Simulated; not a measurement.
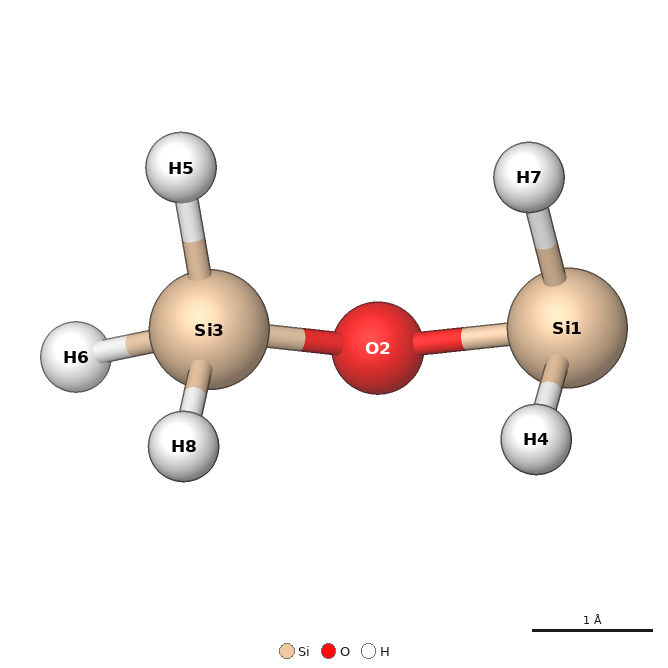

Orthographic view with a scale bar. State: charge −1, singlet. The geometry was computed by an optimisation with PBE0-D4/def2-TZVPD. No frequency run is at hand to confirm it as a minimum.

Reconstruct the coordinates (Å) as seen: x to the right, y up, z towards the viewer, origin at the mean of the atomic positions.

```xyz
8
H5OSi2
Si   1.97  -0.03  -0.24
O    0.38  -0.20  -1.01
Si  -1.03  -0.05  -0.26
H    1.71  -0.97   0.98
H   -1.27   1.31   0.32
H   -2.15  -0.28  -1.24
H    1.65   1.23   0.61
H   -1.25  -1.03   0.85
```

Time and hardware: the PBE0-D4/def2-TZVPD run behind this (8 atoms in its input) took 39 s on 2 threads of Arm Neoverse V1. The host was shared with other jobs. The program was a development build.
